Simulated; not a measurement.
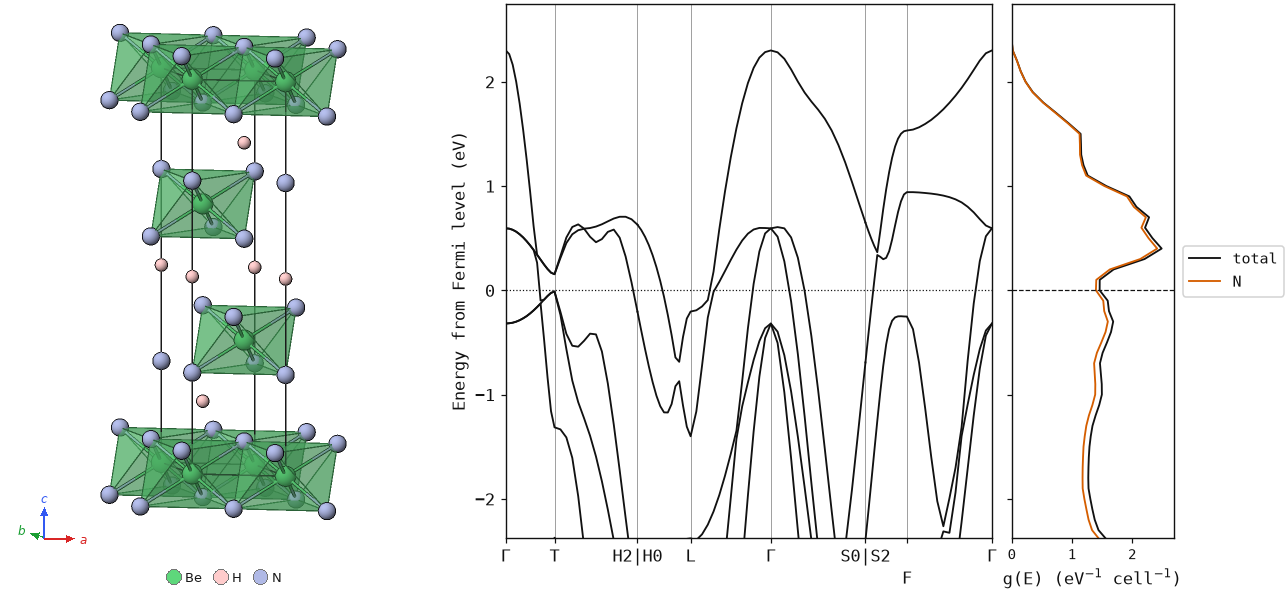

Band structure and density of states, beside the structure. Energies are counted from the Fermi level. The partial curves are projected on Löwdin-orthogonalised atomic shells.

System: BeHN$_{2}$, space group R-3m (No. 166), 4 atoms in the cell.

```yaml
crystal:
  lattice:
    - [1.36141, 0.78601, 3.79768]
    - [-1.36141, 0.78601, 3.79768]
    - [0.00000, -1.57202, 3.79768]
  atoms:
    - { symbol: Be, position: [0.00000, 0.00000, 0.00000] }
    - { symbol: H, position: [0.50000, 0.50000, 0.50000] }
    - { symbol: N, position: [0.25691, 0.25691, 0.25691] }
    - { symbol: N, position: [0.74309, 0.74309, 0.74309] }
```

Computed with an electronic-structure code: DFT PBE, scalar-relativistic, plane waves, PAW, no spin polarisation, 18×18×18 k mesh, 420 eV cutoff.

### Does this material conduct, going by its bands?

A metal: bands cross the Fermi level along this path.

### What carries the states at the Fermi level?

By projected weight, the states within 0.3 eV of the Fermi level are N almost alone.

### On which lines of the path do bands cross the Fermi level?

Bands cross the Fermi level on every line of the path.

### Where is the tallest peak in the window, and which states make it?

The tallest peak in the window is at 0.4 eV; by projected weight it is N almost alone.

The structure is an invented one, so it need not be a known or stable phase. The electron count is odd and the run has no spin polarisation, so a magnetic state may lie lower.

The PBE single point behind this (4 atoms in its input) took 77 s on one thread of Arm Neoverse N1, with a peak memory of 0.51 GiB. The command was `dft run input.yaml --threads 1 --pin off --max-ram 2048MiB --backend cpu --events-out ev --progress --plain --runs-dir out`. The host was shared, and the program was a development build.
